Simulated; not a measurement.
# What a change does: single-point calculation on CH$_{5}$GeNS

System: CH$_{5}$GeNS, SMILES C[S][Ge][NH2].
Method of run A: RKS wB97M-V/def2-SVP.

The geometry comes from this level: PBE0-D4/def2-TZVP. Text and figures count atoms from 1; the logs count them from 0 in places.

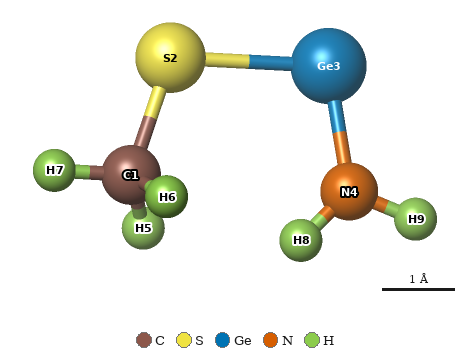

Figure 1. The input geometry (ball-and-stick view, seen at a tilt; atoms are numbered from 1 in the order of the input). Sticks mark near contacts. Bond lengths as drawn: C–H 1.09 Å, C–S 1.81 Å, Ge–N 1.82 Å, Ge–S 2.25 Å and H–N 1.01 Å.

**Input file, run A**
```yaml
crystal:
  periodic: [false, false, false]
  atoms:
    - {symbol: C, position_ang: [-0.261534, 0.978581, -0.953309]}
    - {symbol: S, position_ang: [1.488978, 0.528348, -0.893579]}
    - {symbol: Ge, position_ang: [1.734287, -1.052768, 0.682502]}
    - {symbol: N, position_ang: [0.005194, -1.204374, 1.235262]}
    - {symbol: H, position_ang: [-0.879602, 0.122651, -1.228026]}
    - {symbol: H, position_ang: [-0.595095, 1.391340, -0.000201]}
    - {symbol: H, position_ang: [-0.373337, 1.745269, -1.719793]}
    - {symbol: H, position_ang: [-0.796930, -0.698799, 0.895268]}
    - {symbol: H, position_ang: [-0.233462, -1.856648, 1.964976]}
basis:
  gaussian: {orbitals: def2-SVP}
hamiltonian: {xc: {name: wB97M-V}}
output: {orbitals: {seedname: orbitals}}
```

Hardware: 4 CPU threads, shared host.

**Output (run A)**
```
Functional definition: wB97M-V
  parameter omega = 0.3/bohr
  parameter cx = 0.15
  parameter cx01 = 1.007
  parameter cx10 = 0.259
  parameter css00 = 0.443
  parameter css04 = -1.437
  parameter css10 = -4.535
  parameter css20 = -3.390
  parameter css43 = 4.278
  parameter cos00 = 1.000
  parameter cos10 = 1.358
  parameter cos20 = 2.924
  parameter cos21 = -8.812
  parameter cos60 = -1.390
  parameter cos61 = 9.142
  parameter b = 6.0
  parameter c = 0.01
  gx(w, u) = 1 - cx + cx01*u + cx10*w
  gss(w, u) = css00 + css04*u^4 + css10*w + css20*w^2 + css43*w^4*u^3
  gos(w, u) = cos00 + cos10*w + (cos20 + cos21*u)*w^2 + (cos60 + cos61*u)*w^6
  exchange = spin_sum(e_x_unif_sr(omega)*gx(b97_w, b97_u_x)) + cx*exact_x_sr(omega) + exact_x_lr(omega)
  correlation = spin_sum(e_c_pw_mod_same_spin*gss(b97_w, b97_u_same))
      + integral(e_c_pw_mod_opposite_spin*gos(b97_w_opposite, b97_u_opposite)) + vv10(b, c)
1025 factors; integrals over basis functions are off by at most 1.1e-3 eV
291 factors; integrals over basis functions are off by at most 6.8e-6 eV
mean field evaluation 1: about -69940.7868 eV, gradient 4.8e1 eV
mean field evaluation 2: about -69939.5787 eV, gradient 5.4e1 eV
mean field evaluation 4: about -69945.6392 eV, gradient 1.6e0 eV
mean field evaluation 8: about -69945.7148 eV, gradient 1.5e-1 eV
mean field evaluation 16: about -69945.7149 eV, gradient 1.0e-4 eV
mean field -69945.71493912 eV, -2570.4576131044 hartree, gradient 3.6e-5 eV, S^2 0.000000; 0 other end points of the search recorded, 0 dependent functions left out
reference -69945.71497799 eV, -2570.4576145328 hartree; 33, 33 occupied and 70, 70 virtual orbitals, 1025 factors
Total energy: -69945.71497799 eV, -2570.4576145328 hartree
```

For run B the input was changed thus:
```diff
-  gaussian: {orbitals: def2-SVP}
+  gaussian: {orbitals: "def2-QZVPP.json"}
```

How does run B compare with run A?

The total energy of run B is 363.3 kcal/mol lower, which measures the change of settings and not a stability. The HOMO goes from −8.80 to −8.95 eV. The LUMO goes from 0.77 to 0.41 eV. The basis functions go from 103 to 423.

**Output (run B)**
```
Functional definition: wB97M-V
  parameter omega = 0.3/bohr
  parameter cx = 0.15
  parameter cx01 = 1.007
  parameter cx10 = 0.259
  parameter css00 = 0.443
  parameter css04 = -1.437
  parameter css10 = -4.535
  parameter css20 = -3.390
  parameter css43 = 4.278
  parameter cos00 = 1.000
  parameter cos10 = 1.358
  parameter cos20 = 2.924
  parameter cos21 = -8.812
  parameter cos60 = -1.390
  parameter cos61 = 9.142
  parameter b = 6.0
  parameter c = 0.01
  gx(w, u) = 1 - cx + cx01*u + cx10*w
  gss(w, u) = css00 + css04*u^4 + css10*w + css20*w^2 + css43*w^4*u^3
  gos(w, u) = cos00 + cos10*w + (cos20 + cos21*u)*w^2 + (cos60 + cos61*u)*w^6
  exchange = spin_sum(e_x_unif_sr(omega)*gx(b97_w, b97_u_x)) + cx*exact_x_sr(omega) + exact_x_lr(omega)
  correlation = spin_sum(e_c_pw_mod_same_spin*gss(b97_w, b97_u_same))
      + integral(e_c_pw_mod_opposite_spin*gos(b97_w_opposite, b97_u_opposite)) + vv10(b, c)
1548 factors; their error is unknown
339 factors; integrals over basis functions are off by at most 8.9e-6 eV
mean field evaluation 1: about -69954.1876 eV, gradient 6.1e1 eV
mean field evaluation 2: about -69951.5977 eV, gradient 7.0e1 eV
mean field evaluation 4: about -69961.3663 eV, gradient 2.7e0 eV
mean field evaluation 8: about -69961.3854 eV, gradient 6.5e-2 eV
mean field evaluation 16: about -69961.4710 eV, gradient 1.9e-4 eV
mean field -69961.47102397 eV, -2571.0366385425 hartree, gradient 5.6e-5 eV, S^2 0.000000; 0 other end points of the search recorded, 0 dependent functions left out
reference -69961.47107596 eV, -2571.0366404532 hartree; 33, 33 occupied and 390, 390 virtual orbitals, 1548 factors
Total energy: -69961.47107596 eV, -2571.0366404532 hartree
```

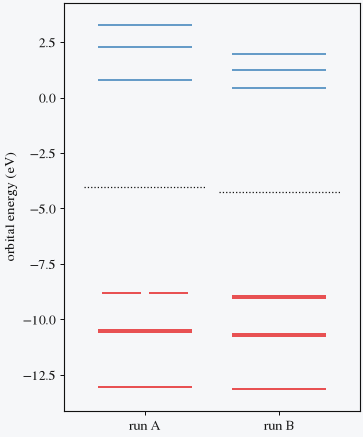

Figure 2. The five highest filled and three lowest empty orbital energies of the two runs; the dotted lines part filled from empty levels. The HOMO–LUMO gap is 9.56 eV in run A and 9.37 eV in run B.

**The two runs side by side**

| quantity | run A | run B |
| --- | --- | --- |
| outcome | converged | converged |
| total energy (hartree) | −2570.457615 | −2571.036640 |
| HOMO (eV) | −8.80 | −8.95 |
| LUMO (eV) | 0.77 | 0.41 |
| basis functions | 103 | 423 |
| wall time (shared host) | 2.2 s | 12 s |
